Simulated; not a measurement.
**Single-point calculation, with input and output: CuO**

- system: CuO (R-3m, 4 atoms in the cell)
- method: DFT PBE+U, scalar-relativistic, plane waves, PAW, Ueff = 4 eV on Cu d

The structure was built on a prototype by a generator; it need not be a known phase. The run did not end well. It belongs to a series of runs on one base structure; here: volume fm: 1.04 V/V0.

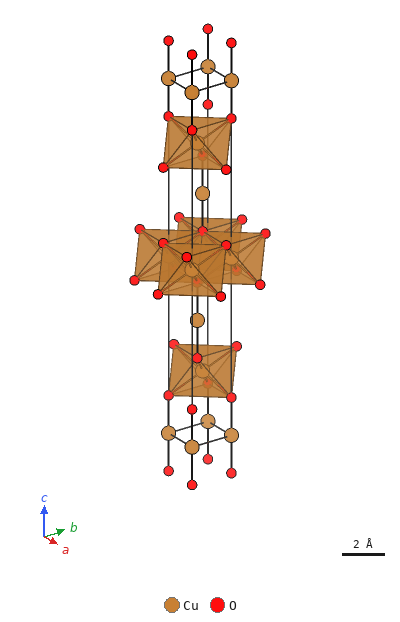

The input geometry (polyhedral view of the cell 3 times as large as that of the calculation, set on its symmetry axes, seen slightly off an axis; polyhedra are completed across the faces of the cell). An atom can appear more than once, as a periodic image.

Input
```yaml
crystal:
  lattice:
    - [1.523670939, 0.8796918268, 5.8385584188]
    - [-1.523670939, 0.8796918268, 5.8385584188]
    - [0.0, -1.7593836536, 5.8385584188]
  atoms:
    - { symbol: Cu, position: [0.0, 0.0, 0.0] }
    - { symbol: Cu, position: [0.5, 0.5, 0.5], spin: 1.0 }
    - { symbol: O, position: [0.1065872859, 0.1065872859, 0.1065872859] }
    - { symbol: O, position: [0.8934127141, 0.8934127141, 0.8934127141] }
basis:
  ecutwfc: 420
kpoints:
  mp_grid: { grid: [18, 18, 18] }
hamiltonian:
  xc: pbe
  hubbard: { sites: [{ species: Cu, l: d, u_eff: 4.0 }] }
scf:
  occupations: { method: gaussian, width: 0.1 }
output:
  forces: true
  stress: true
  eigenvalues: true
  populations: true
magnetization:
  spin_polarized: true
```

Command:
```bash
dft run input.yaml --threads 1 --pin off --max-ram 2560MiB --backend cpu --events-out ev --progress --plain --runs-dir out
```

Log
```
basis.fft_grid_basis auto: the FFT boxes are laid along the combinations [[1, 0, -1], [0, 1, -1], [0, 0, 1]] of the cell's own vectors, 3.047, 3.047 and 6.098 Å long. The dense box has 24×24×45 points. Along the cell's own vectors, as sized, it would have 45×45×45, 3.52 times as many. Of the 12 symmetry operations that the crystal satisfies within crystal.symmetry.tolerance (time reversal apart; of a slab, those that keep its plane) the dense box along the cell's own vectors carries 12, and the one as laid loses 8 of those. basis.fft_grid_basis: typed keeps the cell's own vectors: state it where this run's energies or levels are differenced outside the engine with another run's, or held beside a run that keeps those vectors.
Cu: projections on atomic orbitals take those of the free atom [Ne] 3s2 3p6 3d10 4s1, of charge +0.00 (hamiltonian.pseudopotentials.projection_atoms); the dataset's partial waves leave at most 2.0e-6 of an orbital's norm unspanned inside its sphere
O: projections on atomic orbitals take those of the free atom [He] 2s2 2p4, of charge +0.00 (hamiltonian.pseudopotentials.projection_atoms); the dataset's partial waves leave at most 1.9e-8 of an orbital's norm unspanned inside its sphere
Engine: dft, aarch64-unknown-linux-gnu
Pseudopotentials: kind: paw
Pseudopotential: Cu, paw, valence charge 19, recommended cutoff 420 eV (normal), Cu.paw
Pseudopotential: O, paw, valence charge 6, recommended cutoff 420 eV (normal), O.paw
Functional definition: PBE
  parameter kappa = 0.804
  parameter beta = 0.06672455060314922
  exchange = pbe_x(kappa = kappa, mu = beta*pi^2/3)
  correlation = pbe_c(beta = beta)
Crystal: 4 atoms, lattice volume = 46.955 Å³
Basis set: ecut = 420 eV, 919 PW (Γ), FFT grids on a1−a3, a2−a3, a3, exchange–correlation on 48×48×90 points (8 copies of the dense FFT grid, shifted against one another)
Bands: 31, of which v1, the nominal top of the filled ones, is band 25 counted from 1 (24 counted from 0)
Symmetry: 12 space group operations
Space group: R-3m (ITA 166), of the structure as read, at distance tolerance 3.6e-5 Å
Magnetic group: BNS 166.97 (UNI 1327), of the structure as read, at distance tolerance 3.6e-5 Å
k-points: 580 of 5832
Non-local potential: Cu, projectors of the file, l = 0: 3, l = 1: 2, l = 2: 3, l = 3: 1
Non-local potential: O, projectors of the file, l = 0: 2, l = 1: 2, l = 2: 1
PAW form: soft (Blöchl's): semilocal exchange-correlation on the pseudo side does not see the compensation charge
PAW one-centre angular grid: Cu, 590 points (default); XC on 64 Gauss nodes
PAW one-centre angular grid: O, 110 points (default); XC on 64 Gauss nodes
Initial density: superposition of atomic densities (chi_scale 0.1, normalization cell, long waves kept (reshape's long-wave potential 0.44 eV rms))
Starting moments: Σ|m| = 1 μB on 1 of 4 sites
Initial wavefunctions: pseudopotential atomic-orbital guess
Functional: x = pbe(κ = 0.804, μ = 0.2195149727645171), c = pbe(β = 0.06672455060314922)
SCF iter   1: F=—  HF=-14380.410880 eV  |F-HF|=—  |Δ(HF+E_count)|=         —  Δρ=6.43e-2 (↑6.43e-2 ↓5.27e-2)  dr2=4.76e0  dr2_m=5.80e-1  M=0.725 μB ∫|m|=0.729 μB  β_m=0.30  ethr=3.10e-3  ⟨swp⟩=5.0  Hψ=124040  notcnv=0
preconditioner: auto → Kerker (q_TF=auto, 2.757 Å⁻¹)  [metal: Δε(μ)=0.002 eV  Ē_g=12.562 eV  σ=0.100 eV  W_gap=0.01  n_scr=16 (ndim 8)  ℏωp=31.6 eV  f_vac=0.018  D(μ)=3.16/eV (n_scr^D=36)]
spin=Collinear: Kerker preconditioning applied to the charge; magnetization (m = ρ↑ − ρ↓) channel mixes plain (no charge-response kernel on spin).
SCF iter   2: F=—  HF=-14380.079739 eV  |F-HF|=—  |Δ(HF+E_count)|=   3.31e-1  Δρ=3.38e-2 (↑3.38e-2 ↓2.64e-2)  dr2=1.60e0  dr2_m=1.83e-1  M=0.959 μB ∫|m|=0.964 μB  β_m=0.30  ethr=3.10e-3  ⟨swp⟩=2.0  Hψ=64173  notcnv=0  defer=1429
SCF iter   3: F=—  HF=-14380.133534 eV  |F-HF|=—  |Δ(HF+E_count)|=   5.38e-2  Δρ=2.05e-2 (↑2.05e-2 ↓1.82e-2)  dr2=7.93e-1  dr2_m=8.49e-2  M=1.179 μB ∫|m|=1.186 μB  β_m=0.30  ethr=3.10e-3  ⟨swp⟩=2.0  Hψ=49952  notcnv=0  defer=1409
SCF iter   4: F=—  HF=-14380.116434 eV  |F-HF|=—  |Δ(HF+E_count)|=   1.71e-2  Δρ=1.97e-2 (↑1.75e-2 ↓1.97e-2)  dr2=1.54e-1  dr2_m=8.81e-2  M=1.298 μB ∫|m|=1.308 μB  β_m=0.30  ethr=1.59e-3  ⟨swp⟩=2.2  Hψ=53055  notcnv=0  defer=1412
SCF iter   5: F=—  HF=-14380.164087 eV  |F-HF|=—  |Δ(HF+E_count)|=   4.77e-2  Δρ=1.49e-2 (↑1.49e-2 ↓1.48e-2)  dr2=1.56e-1  dr2_m=8.12e-2  M=1.463 μB ∫|m|=1.476 μB  β_m=1.00  ethr=3.09e-4  ⟨swp⟩=2.0  Hψ=63773  notcnv=0  defer=1414
SCF iter   6: F=—  HF=-14380.171446 eV  |F-HF|=—  |Δ(HF+E_count)|=   7.36e-3  Δρ=1.48e-2 (↑7.45e-3 ↓1.48e-2)  dr2=1.14e-1  dr2_m=1.99e-2  M=1.560 μB ∫|m|=1.590 μB  β_m=0.30  ethr=3.09e-4  ⟨swp⟩=2.2  Hψ=55299  notcnv=0  defer=1414
SCF iter   7: F=—  HF=-14380.215194 eV  |F-HF|=—  |Δ(HF+E_count)|=   4.37e-2  Δρ=1.46e-2 (↑5.58e-3 ↓1.46e-2)  dr2=1.12e-1  dr2_m=2.07e-2  M=1.579 μB ∫|m|=1.612 μB  β_m=0.30  ethr=2.28e-4  ⟨swp⟩=2.1  Hψ=63711  notcnv=0  defer=1466
SCF iter   8: F=—  HF=-14380.219033 eV  |F-HF|=—  |Δ(HF+E_count)|=   3.84e-3  Δρ=6.80e-3 (↑6.52e-3 ↓6.80e-3)  dr2=2.92e-2  dr2_m=1.20e-2  M=1.641 μB ∫|m|=1.676 μB  β_m=1.00  ethr=2.24e-4  ⟨swp⟩=1.9  Hψ=36367  notcnv=0  defer=1466
SCF iter   9: F=—  HF=-14380.231675 eV  |F-HF|=—  |Δ(HF+E_count)|=   1.26e-2  Δρ=1.23e-2 (↑5.24e-3 ↓1.23e-2)  dr2=4.89e-2  dr2_m=2.47e-2  M=1.743 μB ∫|m|=1.785 μB  β_m=1.00  ethr=5.84e-5  ⟨swp⟩=2.0  Hψ=51112  notcnv=0  defer=1466
SCF iter  10: F=—  HF=-14380.238655 eV  |F-HF|=—  |Δ(HF+E_count)|=   6.98e-3  Δρ=7.40e-3 (↑3.73e-3 ↓7.40e-3)  dr2=4.52e-2  dr2_m=3.30e-3  M=1.790 μB ∫|m|=1.836 μB  β_m=1.00  ethr=5.84e-5  ⟨swp⟩=1.6  Hψ=47953  notcnv=0  defer=1479
SCF iter  11: F=—  HF=-14380.244199 eV  |F-HF|=—  |Δ(HF+E_count)|=   5.54e-3  Δρ=3.69e-3 (↑3.69e-3 ↓3.16e-3)  dr2=1.73e-2  dr2_m=3.96e-4  M=1.811 μB ∫|m|=1.860 μB  β_m=0.30  ethr=5.84e-5  ⟨swp⟩=1.0  Hψ=34783  notcnv=0  defer=1481
Mixer restart at iter 11: flushing history
spin-set hold released at iteration 11 (site moments contracting): the magnetisation degrees of freedom join the quasi-Newton model from the next iteration; the mixer history was flushed
SCF iter  12: F=—  HF=-14380.251060 eV  |F-HF|=—  |Δ(HF+E_count)|=   6.86e-3  Δρ=1.94e-3 (↑1.94e-3 ↓1.15e-3)  dr2=1.92e-3  dr2_m=7.39e-4  M=1.819 μB ∫|m|=1.869 μB  β_m=0.48  ethr=3.46e-5  ⟨swp⟩=2.4  Hψ=51540  notcnv=0  defer=1482
SCF iter  13: F=—  HF=-14380.260251 eV  |F-HF|=—  |Δ(HF+E_count)|=   9.19e-3  Δρ=7.08e-3 (↑2.39e-3 ↓7.08e-3)  dr2=2.89e-2  dr2_m=4.52e-3  M=1.857 μB ∫|m|=1.910 μB  β_m=0.12  ethr=3.84e-6  ⟨swp⟩=2.0  Hψ=64559  notcnv=0  defer=1482  recentre
SCF iter  14: F=—  HF=-14380.255733 eV  |F-HF|=—  |Δ(HF+E_count)|=   4.52e-3  Δρ=1.31e-3 (↑1.31e-3 ↓1.27e-3)  dr2=8.28e-4  dr2_m=5.73e-4  M=1.833 μB ∫|m|=1.886 μB  β_m=0.39  ethr=3.84e-6  ⟨swp⟩=2.0  Hψ=67118  notcnv=0  defer=1490
SCF iter  15: F=—  HF=-14380.259223 eV  |F-HF|=—  |Δ(HF+E_count)|=   3.49e-3  Δρ=1.17e-3 (↑2.30e-4 ↓1.17e-3)  dr2=3.34e-4  dr2_m=1.59e-4  M=1.867 μB ∫|m|=1.926 μB  β_m=0.51  ethr=1.66e-6  ⟨swp⟩=2.0  Hψ=69193  notcnv=0  defer=1519
SCF iter  16: F=—  HF=-14380.259274 eV  |F-HF|=—  |Δ(HF+E_count)|=   5.15e-5  Δρ=8.25e-4 (↑2.51e-4 ↓8.25e-4)  dr2=2.12e-4  dr2_m=7.24e-5  M=1.866 μB ∫|m|=1.925 μB  β_m=0.75  ethr=6.68e-7  ⟨swp⟩=2.2  Hψ=49712  notcnv=0  defer=1537
SCF iter  17: F=—  HF=-14380.259345 eV  |F-HF|=—  |Δ(HF+E_count)|=   7.07e-5  Δρ=1.04e-3 (↑2.38e-4 ↓1.04e-3)  dr2=4.36e-4  dr2_m=9.19e-5  M=1.866 μB ∫|m|=1.925 μB  β_m=0.71  ethr=4.25e-7  ⟨swp⟩=2.1  Hψ=52145  notcnv=0  defer=1537
SCF iter  18: F=—  HF=-14380.259285 eV  |F-HF|=—  |Δ(HF+E_count)|=   5.98e-5  Δρ=9.93e-5 (↑6.80e-5 ↓9.93e-5)  dr2=2.39e-6  dr2_m=2.19e-6  M=1.868 μB ∫|m|=1.927 μB  β_m=0.85  ethr=4.25e-7  ⟨swp⟩=2.0  Hψ=51433  notcnv=0  defer=1537
SCF iter  19: F=—  HF=-14380.259292 eV  |F-HF|=—  |Δ(HF+E_count)|=   6.81e-6  Δρ=1.03e-4 (↑4.59e-5 ↓1.03e-4)  dr2=7.87e-6  dr2_m=8.11e-7  M=1.868 μB ∫|m|=1.928 μB  β_m=0.85  ethr=4.78e-9  ⟨swp⟩=2.0  Hψ=58422  notcnv=0  defer=1538
SCF iter  20: F=—  HF=-14380.259291 eV  |F-HF|=—  |Δ(HF+E_count)|=   4.19e-7  Δρ=2.81e-5 (↑1.83e-5 ↓2.81e-5)  dr2=1.27e-6  dr2_m=2.86e-8  M=1.868 μB ∫|m|=1.928 μB  β_m=0.76  ethr=4.78e-9  ⟨swp⟩=2.0  Hψ=47234  notcnv=0  defer=1538
SCF iter  21: F=—  HF=-14380.259291 eV  |F-HF|=—  |Δ(HF+E_count)|=   8.85e-8  Δρ=1.86e-5 (↑8.05e-6 ↓1.86e-5)  dr2=3.43e-7  dr2_m=2.19e-8  M=1.868 μB ∫|m|=1.928 μB  β_m=0.70  ethr=2.54e-9  ⟨swp⟩=1.0  Hψ=34277  notcnv=0  defer=1538
```

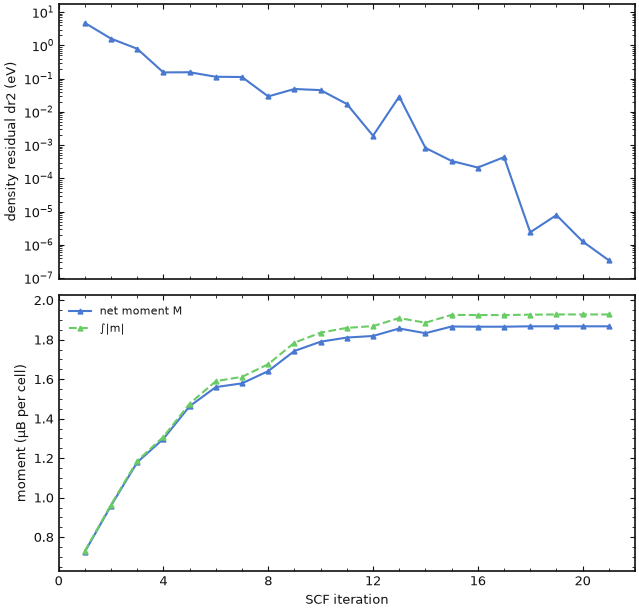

Convergence of the self-consistent field: density residual dr2 and magnetic moment against the SCF iteration. The run ended after 21 iterations. The net moment goes from 0.7 to 1.9 μB per cell.

What the run reported

- outcome: stopped at the time limit
- space group (tolerance 0.01 Å): R-3m (166)
- hardware: 1 thread of Arm Neoverse V1, 24 GiB of memory available, shared host
- wall time: 2.6 min
- peak memory: 1.4 GiB

What went wrong

The run was cut off by its time limit, so the output is incomplete. The electronic state found may not be the lowest one.
